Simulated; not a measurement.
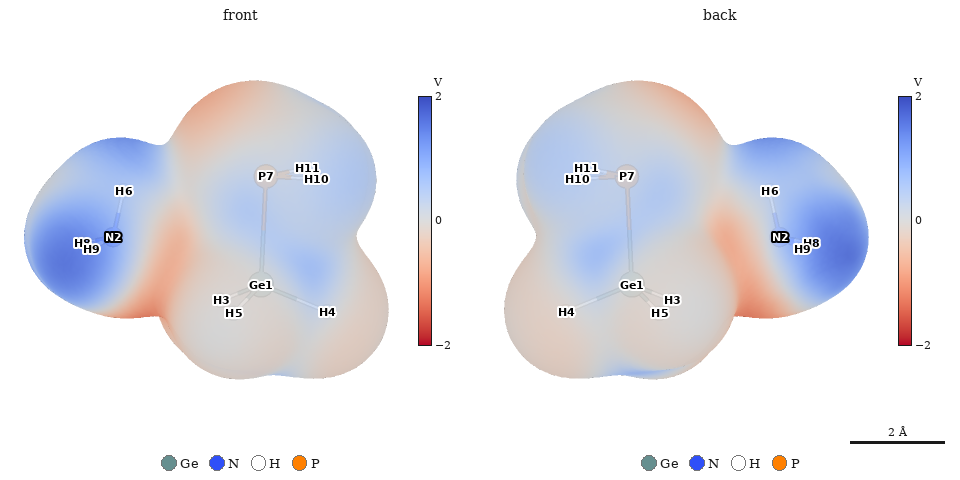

Figure. GeH$_{5}$P···NH$_{3}$. The electrostatic potential painted on the density surface at 0.002 e/bohr³, seen from the front and from behind; the colour scale runs from red (negative) to blue (positive).

The product side of a reaction path; geometry: PBE0-D4/def2-TZVP.

The calculation used RKS PBE0-D4/def2-TZVPP.

```
atom    x (Å)    y (Å)    z (Å)
  Ge  -1.1136  -0.7626  -0.3766
   N   1.3548   1.4598  -0.7945
   H  -0.1498  -1.2202  -1.4775
   H  -2.2846  -1.7670  -0.3010
   H  -1.6821   0.6268  -0.6865
   H   1.7533   1.3410   0.1294
   P   0.0207  -0.6899   1.6508
   H   2.0839   1.2556  -1.4668
   H   1.1179   2.4389  -0.8970
   H  -1.1653  -0.5792   2.4259
   H   0.0649  -2.1031   1.7937
```

**Where is the surface potential most negative and most positive?**

The most negative region (about −1.2 V, or −28 kcal/mol for a unit charge) lies over the gap between the two molecules, near Ge1 and N2, the most positive (about +1.6 V, or +37 kcal/mol for a unit charge) over H8 and H9. N2 is a likely acceptor of a hydrogen bond.

Time and hardware: the PBE0-D4/def2-TZVPP run behind this (11 atoms in its input) took 8.1 s (wall time) on 4 threads of AMD EPYC. Launch command: `dft run in.yaml --threads 4 --pin off --events-out ev --progress --plain --max-ram 9574MiB`. The host was shared with other jobs. The program was a development build.
